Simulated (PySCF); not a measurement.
C6H10FN

The calculation's input:

```
{"job": {"kind": "nmr", "xc": "PBE0", "basis": "pcSseg-1", "every": 1, "pop": false}, "charge": 0, "multiplicity": 1}
C      2.588982     0.985479    -0.077731
C      1.540881    -0.064805    -0.229368
C      0.567777    -0.018764    -1.128805
N     -0.383080    -1.059267    -1.305966
C     -1.689928    -0.535893    -1.691006
C     -1.469523    -0.993632    -0.321558
C     -1.425740    -0.020446     0.830574
F     -2.651189    -0.002144     1.452446
H      3.580609     0.541485    -0.157406
H      2.485454     1.751896    -0.841984
H      2.518069     1.456194     0.903347
H      1.594911    -0.898056     0.457479
H      0.522994     0.786434    -1.853235
H     -2.253877    -1.159623    -2.372470
H     -1.781158     0.527470    -1.880865
H     -1.865808    -1.963989    -0.033880
H     -1.220001     1.002263     0.498611
H     -0.692808    -0.323235     1.586808
```

Run with:

```sh
OMP_NUM_THREADS=1 python ens_run.py task.json out
```

Geometry: GFN2-xTB, coordinate held.

The calculation used PySCF 2.14.0, PBE0/pcSseg-1, SCF density, gas phase, non-relativistic.

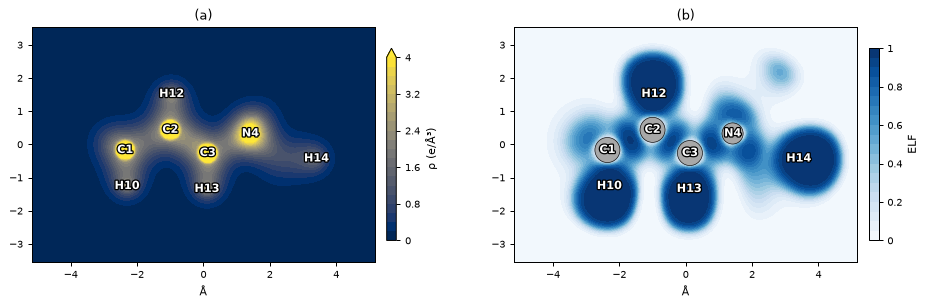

Figure 1. (a) total electron density; (b) ELF on the plane of atoms C2, C3 and H13. Grey discs cover the atomic cores in the ELF map.

Question: What does the map show?

Answer: Atoms in the plane: C, N and H. C–C (1.33 Å): the density is about 2.3 e/Å³ at the midpoint; the ELF peaks at about 0.90 between the atoms (a multiple bond). C–N (1.42 Å): ρ at the midpoint is about 2.1 e/Å³; the ELF peaks at about 0.95 between the atoms: localised, covalent bonding. C–H (1.08 Å): the density is about 2 e/Å³ at the midpoint; the ELF climbs to about 1 towards the hydrogen, as it does in any bond to H; an ordinary covalent bond to hydrogen. C–C (1.49 Å): ρ is about 1.7 e/Å³ halfway; the ELF peaks at about 0.95 between the atoms; a covalent bond.

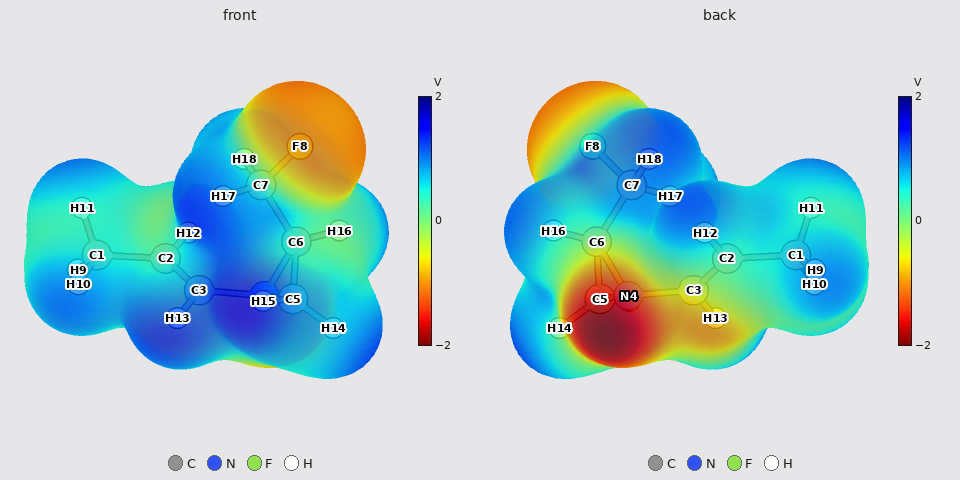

Figure 2. The molecular electrostatic potential painted on the density surface at 0.004 e/bohr³, seen from the front and from behind; red is negative and blue positive.

Question: Which sites attract a positive test charge, and which a negative one?

Answer: A positive charge is drawn to the negative regions and a negative charge to the positive ones. The most negative region (about −1.9 V) lies over N4, the most positive (about +1.4 V) over H15. N4 is a likely acceptor of a hydrogen bond.

Question: How polar is the molecule by this calculation?

Answer: Its dipole moment is 1.39 D.

Time and hardware: the PBE0/pcSseg-1 NMR shielding run behind this (18 atoms in its input) took 25 s (wall time) on one thread of Intel Xeon 6975P-C, with a peak memory of 0.82 GiB. The host was shared with other jobs.
